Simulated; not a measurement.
# MoS2: single-point calculation

- system: MoS2 (P-3m1, 3 atoms in the cell)
- method: DFT, PBE, plane waves, PAW, Ueff = 30 eV on Mo f

The structure was built on a prototype by a generator; it need not be a known phase.

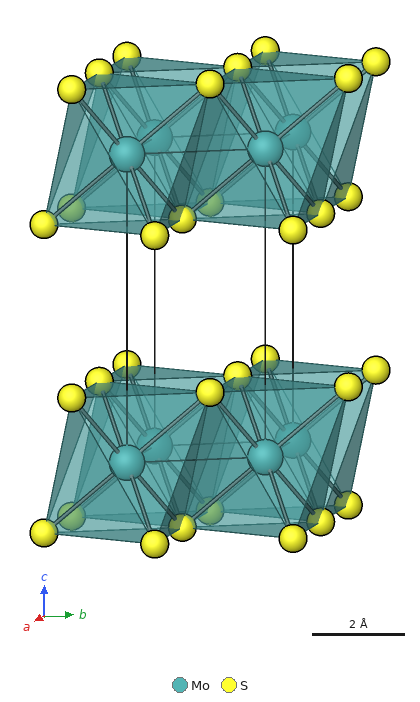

The input geometry (polyhedral view of the cell of the calculation, seen slightly off an axis; polyhedra are completed across the faces of the cell). An atom can appear more than once, as a periodic image.

**Input file**
```yaml
crystal:
  lattice:
    - [3.193411232995, 0.0, 0.0]
    - [-1.596705616498, 2.765575252504, 0.0]
    - [0.0, 0.0, 6.7716536175]
  atoms:
    - { symbol: Mo, position: [0.0, 0.0, 0.0], spin: 2.0 }
    - { symbol: S, position: [0.3333333333333, 0.6666666666667, 0.2338421089] }
    - { symbol: S, position: [0.6666666666667, 0.3333333333333, 0.7661578911] }
basis:
  ecutwfc: 420
  ecutrho_ratio: 4
kpoints:
  mp_grid: { grid: [12, 12, 6] }
hamiltonian:
  xc: pbe
  hubbard: { sites: [{ species: Mo, l: f, u_eff: 30.0 }] }
scf:
  occupations: { method: gaussian, width: 0.05 }
  max_iter: 60
output:
  forces: true
  stress: true
magnetization:
  spin_polarized: true
```

Run as:
```bash
dft run input.yaml --threads 2 --pin off --max-ram 2662MiB --backend cpu --events-out ev --progress --plain --runs-dir out
```

**What the program printed**
```
Error: inconsistent input (hamiltonian.hubbard.sites[].l, hamiltonian.hubbard.sites[].shell): the file of Mo doesn't list 4f, and it can't be added: PBE doesn't bind the shell 4f of the free atom, whose level lies at +1.05 eV. Type an atom or ion with it (hamiltonian.pseudopotentials.projection_atoms), take another file or name another shell
```

**What the run reported**

```json
{"quantity": "outcome", "value": "refused by the program"}
{"quantity": "space group (tolerance 0.01 Å)", "value": "P-3m1 (164)"}
{"quantity": "hardware", "value": "2 threads of Arm Neoverse V1, 24 GiB of memory available, shared host"}
```

**Diagnosis**

The input was spoiled on purpose: a U on a shell that isn't there (`hamiltonian.hubbard`). The program refused the input: “inconsistent input (hamiltonian.hubbard.sites[].l, hamiltonian.hubbard.sites[].shell): the file of Mo doesn't list 4f, and it can't be added: PBE doesn't bind the shell 4f of the free atom, whose level lies at +1.05 eV …”

Run time: the run behind this (3 atoms in its input) lasted 0.1 s of wall time on 2 threads of Arm Neoverse V1. The machine was shared, and the program was a development build.
